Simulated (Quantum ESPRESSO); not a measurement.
# Co: fixed-moment calculation

Co, hexagonal, space group P6₃/mmc (No. 194), a = 2.507 Å and c = 4.070 Å. The total spin moment was held at a series of values (the cell holds 2 atoms), computed with PBEsol in Quantum ESPRESSO (a plane-wave cutoff of 544 eV and 18 × 18 × 10 k-points). The second plot shows the slope dE/dM, which is the magnetic field needed to hold each moment (1 meV/μB is 17.3 T). Energies count from the state without a moment.

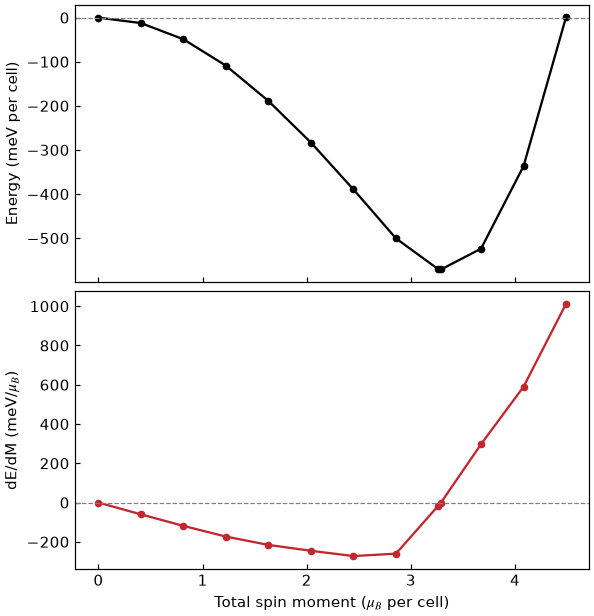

The curve falls from the start: without spin the crystal is unstable towards a moment, as by Stoner's criterion. A run with a free moment settles at 3.29 μB per cell, where the slope vanishes. The lowest point of the curve is 571 meV below the state without spin. Holding 4.49 μB would take about 17000 T, far more than any laboratory magnet gives. The real crystal is a ferromagnet.

Wall times in the study that this comes from, which may hold more runs than are used here (Quantum ESPRESSO's pw.x, SCF, PBEsol, spin-polarised, Co, 2 atoms, k-mesh 18×18×10, cutoff 544.2 eV): 13 runs, 19 to 24 s each, on 4 MPI ranks of Intel Xeon at 2.70GHz, shared host.

[This study's Quantum ESPRESSO runs used version 7.5.]
